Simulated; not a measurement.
## Electronic structure of C2BeS2 in real space

The calculation's input:

```
crystal:
  periodic: [false, false, false]
  atoms:
    - {symbol: C, position_ang: [0.603519, 0.863405, 0.983779]}
    - {symbol: C, position_ang: [0.651368, 1.020014, -0.247822]}
    - {symbol: Be, position_ang: [-0.482956, -0.270357, 0.170657]}
    - {symbol: S, position_ang: [-0.199854, -0.122698, 2.137977]}
    - {symbol: S, position_ang: [-0.051797, 0.361636, -1.669780]}
basis:
  gaussian:
    orbitals: def2-TZVPD
total_charge: 0
hamiltonian:
  xc: pbe0
output: {forces: true, orbitals: {seedname: orbitals}}
```

Launched as:

```sh
dft run input.yaml --threads 2 --pin off --max-ram 4350MiB --events-out events.jsonl --progress --plain --runs-dir runs
```

Geometry: PBE0-D3(BJ)/pcseg-1.

These are results of isolated molecule in a Gaussian basis; Kohn-Sham density functional theory, functional PBE0, not measurements.

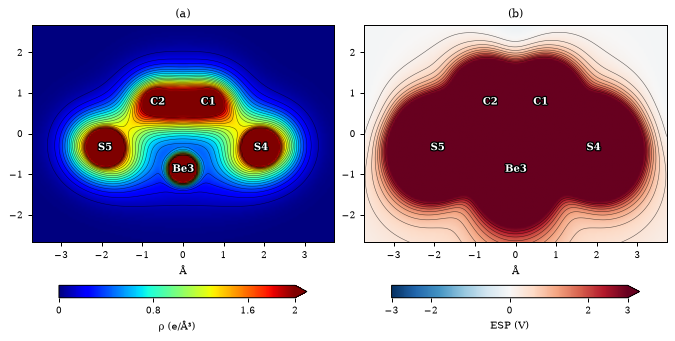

Figure 1. (a) total electron density; (b) molecular electrostatic potential on the molecular plane.

### Read the bonding off the picture.

- The plane passes through C, Be and S nuclei.
- C–C (1.24 Å): ρ at the midpoint is about 2.7 e/Å³.
- C–S (1.72 Å): ρ at the midpoint is about 1.3 e/Å³.
- C–Be (1.77 Å): ρ is about 0.74 e/Å³ halfway.
- Be–S (1.99 Å): the density is about 0.75 e/Å³ at the midpoint.
- The potential has no marked negative region in this plane.

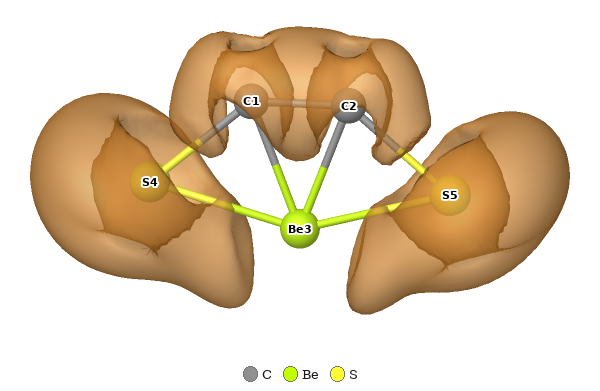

Figure 2. Isosurface of the electron localisation function at 0.75 (orange), seen at a tilt. Only the valence region is drawn (cores and ρ < 0.01 e/Å³ removed).

### Identify the bonds, lone pairs and shells in this picture.

The ELF exceeds this value in one region between bonded C–C atoms (shared pairs) and two regions wrapped around S (the valence shell of each). Profiles from the grid: C–C (1.24 Å): the ELF peaks at about 0.85 between the atoms: a short, multiple covalent bond. C–S (1.72 Å): the ELF peaks at about 0.85 between the atoms (localised, covalent bonding).

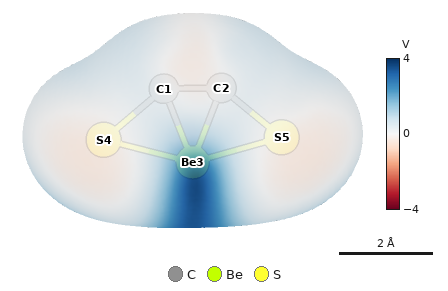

Figure 3. The electrostatic potential painted on the density surface at 0.004 e/bohr³, seen at a tilt; red is negative and blue positive.

### Describe the electrostatic potential map.

The most negative region (about −0.4 V, or −9 kcal/mol for a unit charge) lies over S4 and S5, the most positive (about +3.5 V, or +81 kcal/mol for a unit charge) over Be3.

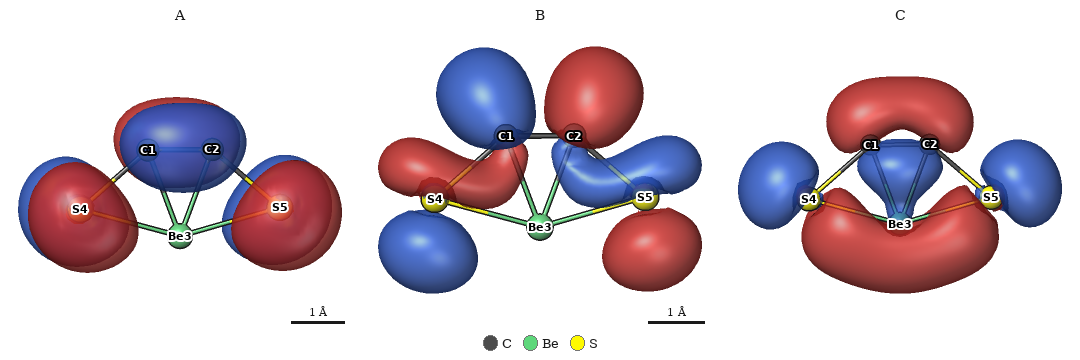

Figure 4. Three frontier orbitals at ±0.1 Å⁻³ᐟ² (blue and red are the two phases), in no order.

### Which picture is the HOMO−1, the HOMO and the LUMO?

C is the HOMO−1 (−7.86 eV). Its weight (Hirshfeld) is mainly on S4 (about 25 %), S5 (about 25 %), Be3 (about 20 %), C2 (about 15 %) and C1 (about 15 %); it is symmetric in the molecular plane (an in-plane orbital: σ, lone-pair or in-plane π type). A is the HOMO (−6.57 eV). Its weight (Hirshfeld) is mainly on S4 (about 30 %), S5 (about 30 %), C2 (about 15 %) and C1 (about 15 %); it changes sign across the molecular plane (π type); π-bonding across C1–C2; π-antibonding (a node) across C1–S4 and C2–S5. B is the LUMO (−2.63 eV). It lies mainly on C1 (about 30 %), C2 (about 30 %), S4 (about 20 %) and S5 (about 20 %); it is symmetric in the molecular plane (an in-plane orbital: σ, lone-pair or in-plane π type).

### What is the HOMO–LUMO gap?

3.94 eV between the orbital energies.

The run behind this (5 atoms in its input) took 8.7 s (wall time) on 2 threads of Arm Neoverse N1. The host was shared, and the program was a development build.
